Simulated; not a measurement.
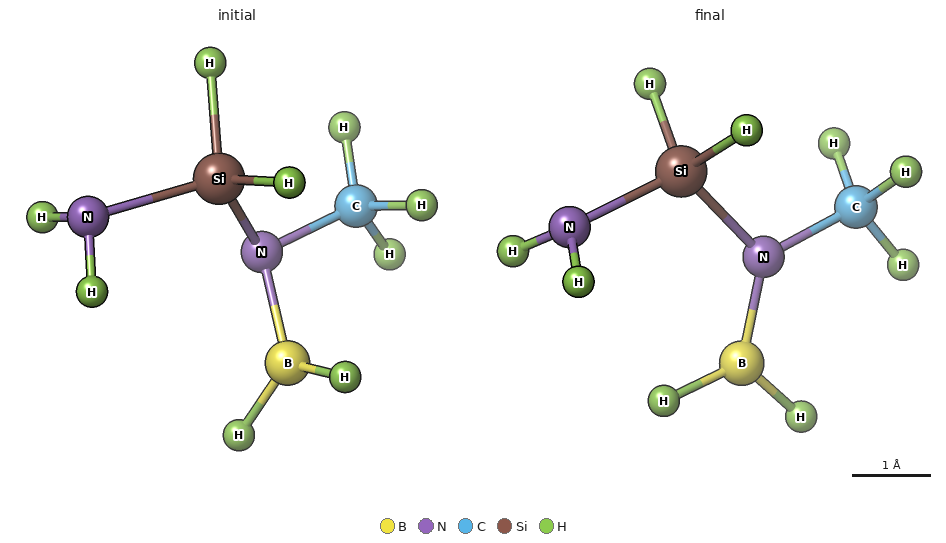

The structure of CH₉BN₂Si (coarse preliminary run) before (left) and after (right) a relaxation, at one scale.

A ball-and-stick model, seen at a tilt.

The start comes from a force field.

These are results of RKS PBE-D4/def2-SVP, not measurements.

Input
```yaml
crystal:
  periodic: [false, false, false]
  atoms:
    - {symbol: B, position_ang: [1.435600, 0.597100, -0.455700]}
    - {symbol: N, position_ang: [0.089800, 0.571900, 0.345700]}
    - {symbol: C, position_ang: [0.373800, 0.305700, 1.739800]}
    - {symbol: Si, position_ang: [-0.838800, -0.753200, -0.321500]}
    - {symbol: N, position_ang: [-1.505100, -0.336700, -1.967600]}
    - {symbol: H, position_ang: [2.130500, -0.262100, -0.501500]}
    - {symbol: H, position_ang: [1.683300, 1.630400, -1.054600]}
    - {symbol: H, position_ang: [0.986900, -0.644600, 1.874900]}
    - {symbol: H, position_ang: [1.031800, 1.142800, 2.216100]}
    - {symbol: H, position_ang: [-0.528100, 0.273400, 2.374600]}
    - {symbol: H, position_ang: [-2.078400, -0.988600, 0.584800]}
    - {symbol: H, position_ang: [-0.104500, -1.995700, -0.375000]}
    - {symbol: H, position_ang: [-0.717400, -0.195800, -2.578800]}
    - {symbol: H, position_ang: [-1.972100, 0.626300, -1.852200]}
basis:
  gaussian: {orbitals: def2-SVP}
hamiltonian: {xc: pbe, dispersion: d4}
relax: {f_tol: 0.03, max_steps: 200}
```

Launched with:
```bash
dft run in.yaml --threads 4 --pin off --events-out ev --progress --plain --max-ram 10444MiB
```

Question: Describe what moved and what it gained.

Answer: The energy falls by 204.9 kJ/mol in 19 accepted moves (20 points after the start). The largest force component goes from 4 to 0.025 eV/Å. The line search rejected the trial step at point 12 of the run, counted from 0. The atom that moves furthest after the best rigid fit is H6 (1.96 Å). Largest moves by element: H 1.96 Å, N 0.50 Å, B 0.48 Å, C 0.45 Å, Si 0.19 Å. Near-neighbour distances that change, for instance: B1–N2 1.567 → 1.405 Å, B1–H6 1.106 → 1.221 Å, Si4–N5 1.824 → 1.731 Å, Si4–H12 1.444 → 1.505 Å. Among the angles between lasting bonds that change: B1–N2–Si4 105.8° → 122.8°, B1–N2–C3 109.1° → 122.4°, Si4–N5–H14 105.4° → 117.9°.

The run behind this (14 atoms in its input) took 27 s on 4 threads of Arm Neoverse V2. The host was shared, so the time is rough. The program was a development build.
